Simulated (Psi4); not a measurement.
Single-point calculation of BSiH₃OF₂

- system: BSiH₃OF₂
- method: PBE0/6-31G*, RKS (Psi4 1.11)

The geometry comes from this level: PBE0-D4/def2-TZVP.

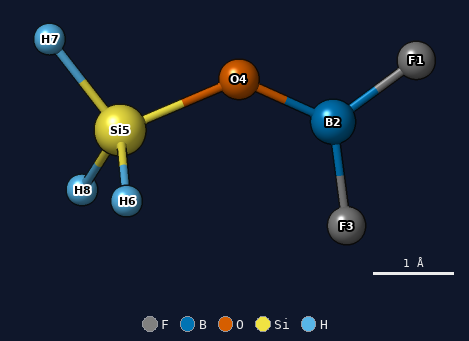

The structure as given in the input (ball-and-stick view, seen at a tilt; atoms are numbered from 1 in the order of the input). Bond lengths as drawn: B–F 1.32 to 1.33 Å, B–O 1.34 Å, H–Si 1.48 Å and O–Si 1.66 Å.

**The input (calc.inp)**
```
memory 1600 mb

molecule m {
  0 1
  F      1.644600    -1.936200     1.091800
  B      0.585700    -1.261700     0.687700
  F     -0.607700    -1.793900     0.922400
  O      0.726600    -0.084400     0.064800
  Si    -0.345100     1.014900    -0.568200
  H     -1.234600     1.517600     0.506100
  H      0.469500     2.116500    -1.124900
  H     -1.146900     0.370000    -1.635500
  symmetry c1
}

set basis 6-31G*
set reference rks
set scf_type df
set guess huckel

e, wfn = energy("pbe0", return_wfn=True)
print_variables()
```

Launch command:
```bash
psi4 -i calc.inp -o calc.out -n 1
```

**The program's output**
```
Psi4 1.11 release

   => Loading Basis Set <=

    Name: 6-31G*
    Role: ORBITAL
    Keyword: BASIS

         ---------------------------------------------------------
                                   SCF
                              RKS Reference
                        1 Threads,   1525 MiB Core
         ---------------------------------------------------------

  ==> Geometry <==

    Molecular point group: c1
    Full point group: C1

    Geometry (in Angstrom), charge = 0, multiplicity = 1:

       Center              X                  Y                   Z               Mass
    ------------   -----------------  -----------------  -----------------  -----------------
         F            1.371815510169    -1.377071441122     0.792786491517    18.998403162730
         B            0.312915510169    -0.702571441122     0.388686491517    11.009305360000
         F           -0.880484489831    -1.234771441122     0.623386491517    18.998403162730
         O            0.453815510169     0.474728558878    -0.234213508483    15.994914619570
         SI          -0.617884489831     1.574028558878    -0.867213508483    27.976926534650
         H           -1.507384489831     2.076728558878     0.207086491517     1.007825032230
         H            0.196715510169     2.675628558878    -1.423913508483     1.007825032230
         H           -1.419684489831     0.929128558878    -1.934513508483     1.007825032230

  Running in c1 symmetry.

  Rotational constants: A =      0.30994  B =      0.07559  C =      0.06210 [cm^-1]
  Rotational constants: A =   9291.86173  B =   2266.01546  C =   1861.72472 [MHz]
  Nuclear repulsion =  220.428958488731269

  Charge       = 0
  Multiplicity = 1
  Electrons    = 48
  Nalpha       = 24
  Nbeta        = 24

  ==> Algorithm <==

  SCF Algorithm Type is DF.
  DIIS enabled.
  MOM disabled.
  Fractional occupation disabled.
  Guess Type is HUCKEL.
  Energy threshold   = 1.00e-06
  Density threshold  = 1.00e-06
  Integral threshold = 1.00e-12

  ==> Primary Basis <==

  Basis Set: 6-31G*
    Blend: 6-31G*
    Number of shells: 38
    Number of basis functions: 85
    Number of Cartesian functions: 85
    Spherical Harmonics?: false
    Max angular momentum: 2

  ==> DFT Potential <==

   => LibXC <=

    Version 7.1.2

   => Composite Functional: PBE0 <=

    PBE0 Hyb-GGA Exchange-Correlation Functional

    Deriv               =              1
    GGA                 =           TRUE
    Meta                =          FALSE

    Exchange Hybrid     =           TRUE
    MP2 Hybrid          =          FALSE

   => Exchange Functionals <=

    0.7500   Perdew, Burke & Ernzerhof

   => Exact (HF) Exchange <=

    0.2500               HF

   => Correlation Functionals <=

    1.0000   Perdew, Burke & Ernzerhof

   => LibXC Density Thresholds  <==

    XC_HYB_GGA_XC_PBEH:  1.00E-15

   => Molecular Quadrature <=

    Radial Scheme          =       TREUTLER
    Pruning Scheme         =           NONE
    Nuclear Scheme         =       TREUTLER

    Blocking Scheme        =         OCTREE
    BS radius alpha        =              1
    Pruning alpha          =              1
    Radial Points          =             75
    Spherical Points       =            302
    Total Points           =         173173
    Total Blocks           =           1361
    Max Points             =            256
    Max Functions          =             83
    Weights Tolerance      =       1.00E-15

   => Loading Basis Set <=

    Name: (6-31G* AUX)
    Role: JKFIT
    Keyword: DF_BASIS_SCF

  ==> Integral Setup <==

  DFHelper Memory: AOs need 0.032 GiB; user supplied 0.786 GiB.
  SCF_SUBTYPE=INCORE selected. In-core MEM_DF algorithm will be used.
  Using in-core AOs.

  ==> MemDFJK: Density-Fitted J/K Matrices <==

    J tasked:                   Yes
    K tasked:                   Yes
    wK tasked:                   No
    Memory [MiB]:               804
    Algorithm:                 Core
    Schwarz Cutoff:           1E-12
    Mask sparsity (%):       1.8270
    Fitting Condition:        1E-10

   => Auxiliary Basis Set <=

  Basis Set: (6-31G* AUX)
    Blend: CC-PVDZ-JKFIT
    Number of shells: 159
    Number of basis functions: 529
    Number of Cartesian functions: 529
    Spherical Harmonics?: false
    Max angular momentum: 3

  Cached 100.0% of DFT collocation blocks in 0.332 [GiB].

  Minimum eigenvalue in the overlap matrix is 4.6656237091E-03.
  Reciprocal condition number of the overlap matrix is 7.2611287244E-04.
    Using symmetric orthogonalization.

  ==> Pre-Iterations <==

   -------------------------------------------------------
    Irrep   Nso     Nmo     Nalpha   Nbeta   Ndocc  Nsocc
   -------------------------------------------------------
     A         85      85      24      24      24       0
   -------------------------------------------------------
    Total      85      85      24      24      24       0
   -------------------------------------------------------

  ==> Iterations <==

                           Total Energy        Delta E     RMS |[F,P]|

   @DF-RKS iter   1:  -589.84543015031352   -5.89845e+02   2.24068e-02 DIIS/ADIIS
   @DF-RKS iter   2:  -590.56613483343392   -7.20705e-01   9.44973e-03 DIIS/ADIIS
   @DF-RKS iter   3:  -590.70041002572759   -1.34275e-01   6.80368e-03 DIIS/ADIIS
   @DF-RKS iter   4:  -590.80624620156925   -1.05836e-01   9.85740e-04 DIIS/ADIIS
   @DF-RKS iter   5:  -590.80862812325779   -2.38192e-03   8.67906e-05 DIIS
   @DF-RKS iter   6:  -590.80864552422554   -1.74010e-05   5.58668e-05 DIIS
   @DF-RKS iter   7:  -590.80865311904063   -7.59482e-06   1.24510e-05 DIIS
   @DF-RKS iter   8:  -590.80865350783472   -3.88794e-07   2.69128e-06 DIIS
   @DF-RKS iter   9:  -590.80865353027673   -2.24420e-08   9.52508e-07 DIIS
  Energy and wave function converged.

  ==> Post-Iterations <==

   Electrons on quadrature grid:
      Ntotal   =   47.9999827163 ; deviation = -1.728e-05

    Orbital Energies [Eh]
    ---------------------

    Doubly Occupied:

       1A    -66.295392     2A    -24.796250     3A    -24.792862
       4A    -19.255422     5A     -6.908002     6A     -5.368871
       7A     -3.704745     8A     -3.701652     9A     -3.701621
      10A     -1.262134    11A     -1.232110    12A     -1.062378
      13A     -0.630680    14A     -0.577740    15A     -0.547937
      16A     -0.512443    17A     -0.507365    18A     -0.446765
      19A     -0.440708    20A     -0.437179    21A     -0.419912
      22A     -0.402317    23A     -0.351491    24A     -0.349316

    Virtual:

      25A      0.007514    26A      0.053799    27A      0.083686
      28A      0.093869    29A      0.125317    30A      0.143112
      31A      0.211605    32A      0.236214    33A      0.243057
      34A      0.294104    35A      0.336147    36A      0.361042
      37A      0.405412    38A      0.489924    39A      0.548920
      40A      0.569679    41A      0.586006    42A      0.661768
      43A      0.668949    44A      0.735344    45A      0.845198
      46A      1.016306    47A      1.029712    48A      1.100358
      49A      1.115201    50A      1.127780    51A      1.136662
      52A      1.154763    53A      1.195001    54A      1.272890
      55A      1.293579    56A      1.311211    57A      1.345366
      58A      1.366383    59A      1.397638    60A      1.467738
      61A      1.573321    62A      1.629253    63A      1.725496
      64A      1.812413    65A      1.825456    66A      1.838480
      67A      1.854837    68A      1.878612    69A      1.901946
      70A      1.950555    71A      2.012114    72A      2.119308
      73A      2.327496    74A      2.469857    75A      2.490041
      76A      2.762890    77A      2.884816    78A      2.954001
      79A      2.960043    80A      3.098137    81A      3.334451
      82A      3.574505    83A      3.897221    84A      4.461266
      85A      4.711300

    Final Occupation by Irrep:
              A
    DOCC [    24 ]
    NA   [    24 ]
    NB   [    24 ]

  @DF-RKS Final Energy:  -590.80865353027673

   => Energetics <=

    Nuclear Repulsion Energy =            220.4289584887312685
    One-Electron Energy =               -1257.2789719528796013
    Two-Electron Energy =                 487.9362651830500681
    DFT Exchange-Correlation Energy =     -41.8949052491783362
    Empirical Dispersion Energy =           0.0000000000000000
    VV10 Nonlocal Energy =                  0.0000000000000000
    Total Energy =                       -590.8086535302766151

Computation Completed

Properties will be evaluated at   0.000000,   0.000000,   0.000000 [a0]

Properties computed using the SCF density matrix

 Multipole Moments:

 ------------------------------------------------------------------------------------
     Multipole            Electronic (a.u.)      Nuclear  (a.u.)        Total (a.u.)
 ------------------------------------------------------------------------------------

 L = 1.  Multiply by 2.5417464519 to convert [e a0] to [Debye]
 Dipole X            :          3.0126732           -3.3328259           -0.3201527
 Dipole Y            :         -7.9740904            8.4967204            0.5226301
 Dipole Z            :          4.3879929           -4.6809431           -0.2929502
 Magnitude           :                                                    0.6793083

 ------------------------------------------------------------------------------------

	total time  =          3 seconds =       0.05 minutes

  Variable Map:
  ----------------------------------------------------------------------------
  "CURRENT ENERGY"              =>    -590.808653530277
  "CURRENT REFERENCE ENERGY"    =>    -590.808653530277
  "DD SOLVATION ENERGY"         =>       0.000000000000
  "DFT FUNCTIONAL TOTAL ENERGY" =>    -590.808653530277
  "DFT TOTAL ENERGY"            =>    -590.808653530277
  "DFT VV10 ENERGY"             =>       0.000000000000
  "DFT XC ENERGY"               =>     -41.894905249178
  "GRID ELECTRONS ALPHA"        =>      23.999991358143
  "GRID ELECTRONS BETA"         =>      23.999991358143
  "GRID ELECTRONS TOTAL"        =>      47.999982716286
  "NUCLEAR REPULSION ENERGY"    =>     220.428958488731
  "ONE-ELECTRON ENERGY"         =>   -1257.278971952880
  "PCM POLARIZATION ENERGY"     =>       0.000000000000
  "PE ENERGY"                   =>       0.000000000000
  "SCF ITERATION ENERGY"        =>    -590.808653530277
  "SCF ITERATIONS"              =>       9.000000000000
  "SCF TOTAL ENERGY"            =>    -590.808653530277
  "TWO-ELECTRON ENERGY"         =>     487.936265183050
  "XC GRID RADIAL POINTS"       =>      75.000000000000
  "XC GRID SPHERICAL POINTS"    =>     302.000000000000
  "XC GRID TOTAL POINTS"        =>  173173.000000000000

  Array Variable Map:
  ----------------------------------------------------------------------------
  "CURRENT DIPOLE"              =>      -0.320152697005 ... -0.292950152503 1 by 3
  "SCF DIPOLE"                  =>      -0.320152697005 ... -0.292950152503 1 by 3
  "SCF TOTAL ENERGIES"          =>    -589.845430150314 ... -590.808653530277 1 by 9

    Psi4 run time: 0:00:03.30
```

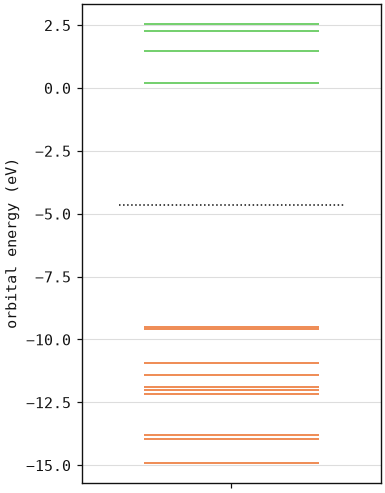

Orbital energies near the frontier; the dotted line parts filled from empty levels, and levels within 0.02 eV of each other stand side by side. Highest filled −9.51 eV, lowest empty 0.20 eV, 9.71 eV apart.

**Key numbers**

- outcome: converged
- total energy: −590.808654 hartree
- basis functions: 85
- HOMO: −9.51 eV
- LUMO: 0.20 eV
- dipole moment: 1.73 D
- hardware: 1 thread of AMD EPYC (Zen 5), 16 GiB of memory available, shared host
- wall time: 4.2 s
- peak memory: 0.58 GiB
